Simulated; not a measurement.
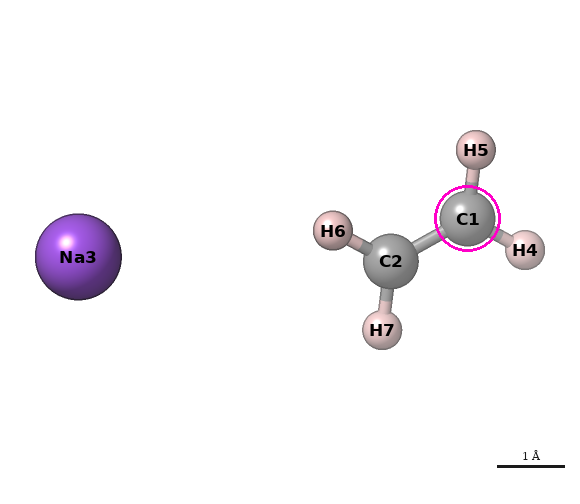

Orthographic view. Atoms fade into the background with distance from the viewer. Charge −1, singlet. The computed structure is the end point of a PBE0-D4/def2-TZVPD optimisation. No frequency run is at hand to confirm it as a minimum.

### Name the neighbours of the circled atom.

The circled atom is C1; it is bonded to C2, H4, H5.

### Which atom is nearest the viewer?

Na3, 1.3 Å in front of the mean position.

### Which two atoms are farthest apart in space?

Na3 and H4, 7.01 Å.

Time and hardware: the PBE0-D4/def2-TZVPD run behind this (7 atoms in its input) needed 94 s of wall time on 2 threads of Arm Neoverse V2. The host was shared with other jobs. The program was a development build.
